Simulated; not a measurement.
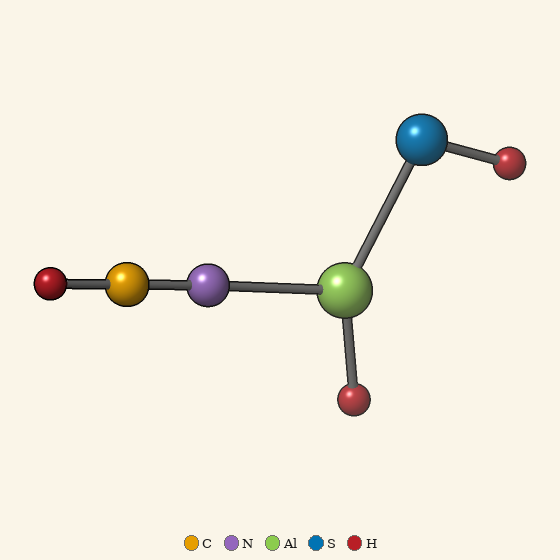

The picture shows a molecular structure as a ball-and-stick model.

The species has charge +1 and is a spin singlet. The geometry was computed by an optimisation with PBE-D4/def2-SVP. No frequency run is at hand to confirm it as a minimum.

Identify the structure.

Formula CH3AlNS(+). The point group is Cs. All atoms lie on one plane. Coordination: 1 C linear; 1 N linear; 1 Al trigonal planar; 1 S bent.

A run of the calculation behind this (7 atoms in its input) took 7 s (wall time) on 2 threads of Arm Neoverse V2. The host was shared, and the program was a development build.
